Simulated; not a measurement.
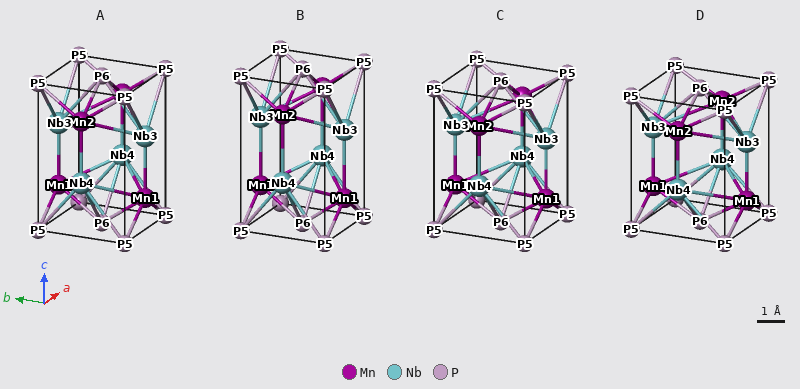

4 geometries from one relaxation of solid MnNbP (built on the matlockite type) (coarse preliminary run), in shuffled order. The picture is a ball-and-stick view of the cell of the calculation, seen from a free direction.

Case: matlockite type (P4/nmm, No. 129).

All numbers below come from an electronic-structure code, DFT PBE, scalar-relativistic, plane waves, PAW. Settings: plane-wave cutoff 420 eV; k-point mesh 6 × 6 × 4; occupations gaussian; smearing width 0.1 eV; no spin polarisation; cell and atoms relaxed; force threshold 0.04 eV/Å; at most 70 steps.

Q: Order the frames from highest to lowest energy.

A: B, A, C, D. They are steps 0, 1, 2, 9, at +1.477 eV per cell of the calculation, +0.757 eV per cell of the calculation, +0.200 eV per cell of the calculation relative to the last. The largest moves relative to the cell, 0.019 Å, are those of Mn1 and Mn2. Mn2 goes along −c. By element the largest moves are Mn 0.019 Å, Nb 0.007 Å. P stays in place. Cell: a = b 3.555 → 3.959 Å (+11.4 %), c 6.256 → 5.399 Å (−13.7 %). Volume +7.0 %. Near-neighbour distances that change, for instance: Mn1–Nb3 3.485 → 3.019 Å, Mn1–Nb3 (another image) 2.771 → 2.380 Å, Mn1–Nb4 2.674 → 2.901 Å, Nb3–Nb4 3.126 → 3.233 Å. The space group stays P4/nmm (No. 129). After 7 accepted moves (9 points after the start) the energy has fallen by 1.477 eV per cell of the calculation. Largest force component: 1.8 eV/Å at the start, 0.006 eV/Å at the end. Pressure: 13.43 GPa at the start and 0.01 GPa at the end. The SCF was repeated twice at an unchanged geometry on a basis and grid sized afresh for the cell, which shifted the energy by 20.3 meV per cell of the calculation at most.

Limits of the set-up: an element that often carries a moment was run without spin polarisation.

Run time: the PBE cell relaxation behind this (6 atoms in its input) took 76 s (wall time) on one thread of Arm Neoverse V1, with a peak memory of 0.41 GiB. Command: `dft run input.yaml --threads 1 --pin off --max-ram 2560MiB --backend cpu --events-out ev --progress --plain --runs-dir out`. The host was shared, and the program was a development build.
